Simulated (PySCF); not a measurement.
## Atomic calculation for Ir

- system: Ir, configuration 1s2 2s2 2p6 3s2 3p6 3d10 4s2 4p6 4d10 4f14 5s2 5p6 5d7 6s2, multiplicity 4.
- method: unrestricted M06-2X, jorge-DZP-DKH, spin-free X2C-1e, Gaussian nucleus (PySCF)

**Input**
```python
from pyscf import gto, scf, dft, mp, cc
import basis_set_exchange as bse
mol = gto.M(atom="Ir 0 0 0", charge=0, spin=3, symmetry="D2h",
            basis=gto.basis.parse(bse.get_basis("jorge-DZP-DKH", elements=["Ir"], fmt="nwchem", header=False)),
            nucmod="G")
mf = dft.UKS(mol, xc="M062X").sfx2c1e()
mf.irrep_nelec = {'Ag': (12, 11), 'B1g': (3, 3), 'B2g': (3, 2), 'B3g': (3, 2), 'Au': (1, 1), 'B1u': (6, 6), 'B2u': (6, 6), 'B3u': (6, 6)}
mf.kernel()
```

The script is an equivalent of what the driver set up; the driver started from orbitals of its own, so the log can be shorter than this script's would be, and it computed the properties (radii, ⟨L²⟩, response) afterwards. It also set what the script leaves out: hgrid = 1.2. It held the occupations shell by shell, which the script's counts by irreducible representation don't always enforce.

The run was one of a batch that the task file lists, launched with:
```bash
OMP_NUM_THREADS=1 python <driver script> TASK.json OUT
```

**Log (extracts)**
```
damping factor = 0
level_shift factor = 0
DIIS = <class 'pyscf.scf.diis.CDIIS'>
diis_start_cycle = 1
diis_space = 10
diis_damp = 0
SCF conv_tol = 1e-09
SCF conv_tol_grad = None
number electrons alpha = 40  beta = 37
XC functionals = M062X
    Y. Zhao and D. G. Truhlar.,  Theor. Chem. Acc. 120, 215 (2008)
    Y. Zhao and D. G. Truhlar.,  Theor. Chem. Acc. 120, 215 (2008)
cycle= 1 E= -17684.5378957714  delta_E= -0.355  |g|= 0.552  |ddm|= 1.68
cycle= 2 E= -17684.5773499156  delta_E= -0.0395  |g|= 0.389  |ddm|= 1.04
cycle= 3 E= -17684.6046478669  delta_E= -0.0273  |g|= 0.00714  |ddm|= 0.29
cycle= 4 E= -17684.6046910956  delta_E= -4.32e-05  |g|= 0.00143  |ddm|= 0.036
cycle= 5 E= -17684.6046958894  delta_E= -4.79e-06  |g|= 0.000285  |ddm|= 0.0156
cycle= 6 E= -17684.604696175  delta_E= -2.86e-07  |g|= 4.81e-05  |ddm|= 0.0043
cycle= 7 E= -17684.604696181  delta_E= -5.99e-09  |g|= 2.52e-06  |ddm|= 0.000681
cycle= 8 E= -17684.604696181  delta_E= 3.64e-12  |g|= 7.1e-08  |ddm|= 1.31e-05
converged SCF energy = -17684.604696181  <S^2> = 3.7515959  2S+1 = 4.0007979
```

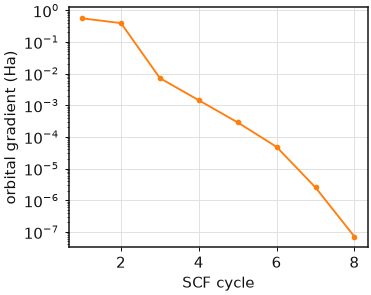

Convergence: orbital gradient against the SCF cycle. The residual falls at every step. It goes from 0.55 to 7.1×10⁻⁸ in 8 steps.

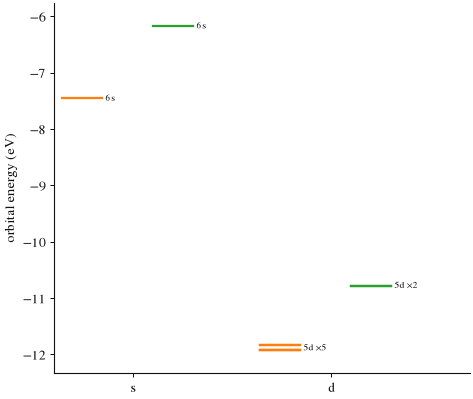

Orbital energies of the mean field, from the top down to −11.9 eV, by angular momentum, α spin at the left of each column and β at the right; ×n counts the orbitals under one label. The highest filled orbital is 6s β at −6.17 eV, the lowest empty one d β at −3.46 eV.

**Outcome**

```
      quantity                                                                 value
       outcome                                                             converged
  total energy                                                   −17684.6047 hartree
          ⟨S²⟩                                                                 3.752
          ⟨L²⟩                                                                 12.01
SCF iterations                                                                     8
      hardware  1 thread of Arm Neoverse V2, 23 GiB of memory available, shared host
     wall time                                                                0.76 s
```

**What is odd here**

This input holds a deliberate oddity: grid misses charge; radial grid too coarse. The program ran to the end. Its numbers are those of this setting; this run alone doesn't show how far the oddity moves them.
